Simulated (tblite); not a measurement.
**Run report: C6H11BS, frequency calculation**

System: C6H11BS.
Method: GFN2-xTB harmonic vibrations, gas phase (tblite 0.8.0).

It belongs to a series of runs on one base structure; here: H on C replaced by SCH3.

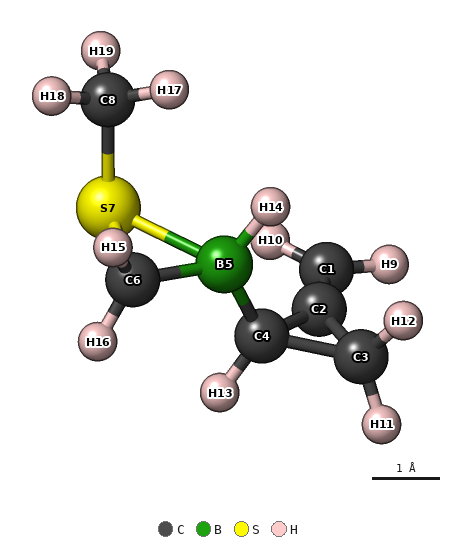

Fig. 1: The structure (ball-and-stick view, seen at a tilt; atoms are numbered from 1 in the order of the input). Bond lengths as drawn: B–C 1.56 to 1.57 Å, B–H 1.18 Å, B–S 2.09 Å, C–C 1.31 to 1.53 Å, C–H 1.08 to 1.09 Å and C–S 1.82 to 1.84 Å.

The input
```
{"job": {"kind": "ir", "xc": "GFN2-xTB", "basis": "xTB"}, "charge": 0, "multiplicity": 1}
C      2.675084     0.936848    -0.659056
C      2.109590    -0.112264    -0.121480
C      2.163327    -1.202954     0.843321
C      0.941541    -1.007082    -0.061812
B     -0.417002    -0.492562     0.543451
C     -1.770932    -1.074284     0.018658
S     -1.555845     0.508483    -0.887746
C     -2.573423     1.625980     0.129429
H      3.651472     1.276790    -0.350333
H      2.191293     1.502811    -1.439696
H      2.817953    -2.041523     0.648076
H      2.054630    -0.974288     1.894427
H      0.876083    -1.715766    -0.884675
H     -0.399731     0.169334     1.515641
H     -2.694523    -1.050252     0.584941
H     -1.779204    -1.885219    -0.701229
H     -2.250807     1.578733     1.163800
H     -3.617042     1.337922     0.037903
H     -2.432267     2.628545    -0.261423
```

The first line tells a small driver script what to run in tblite; the rest is the geometry in Å.

Run on 1 CPU thread, shared host.

Launch command:
```bash
OMP_NUM_THREADS=1 python <driver script> task.json out
```

The program's output
```
mode    cm-1     km/mol
  1      35.0      0.32
  2      71.4      0.69
  3     116.9      3.27
  4     121.5      0.22
  5     182.6     21.51
  6     228.8      8.16
  7     236.9      2.35
  8     310.8     10.12
  9     332.3      3.42
 10     371.9     27.94
 11     451.2     17.37
 12     646.5      0.37
 13     673.0      2.20
 14     720.3     14.57
 15     729.4      2.22
 16     795.8     27.44
 17     827.0     65.01
 18     863.4      4.57
 19     871.3     26.56
 20     913.6      6.74
 21     939.1      5.14
 22     947.8      9.95
 23     976.8      4.21
 24     993.3     12.68
 25    1021.6      6.78
 26    1034.1      2.84
 27    1045.0      1.45
 28    1061.2     21.61
 29    1103.0      4.71
 30    1106.6     55.96
 31    1134.7     62.97
 32    1169.7     45.84
 33    1293.2     88.72
 34    1313.6      0.22
 35    1421.1      1.55
 36    1433.6      5.38
 37    1445.0      3.72
 38    1445.8      6.16
 39    1449.0      6.29
 40    1888.8     47.58
 41    2586.0    116.85
 42    2987.6     50.13
 43    3029.8      6.52
 44    3042.1     22.77
 45    3047.6     19.70
 46    3050.4      4.39
 47    3058.7     46.42
 48    3061.4      4.19
 49    3066.0     36.79
 50    3072.1     35.59
 51    3086.3     55.23
```

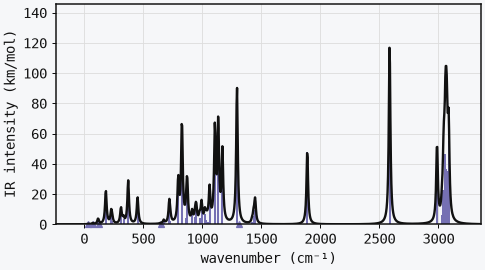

Fig. 2: Harmonic infrared spectrum, unscaled: sticks (degenerate modes added up, dark ones marked on the axis) with a Lorentzian envelope of 16 cm⁻¹ full width, scaled to the tallest stick. 51 modes from 35 to 3086 cm⁻¹, none imaginary. The strongest line is at 2586 cm⁻¹ (117 km/mol).

Key numbers

| quantity | value |
| --- | --- |
| outcome | converged |
| total energy | −621.8365 eV |
| zero-point energy | 95.5100 kcal/mol |
| wall time | 0.71 s |
| peak memory | 0.18 GiB |

Hardware: one thread of Arm Neoverse V1. The machine was shared with other jobs.
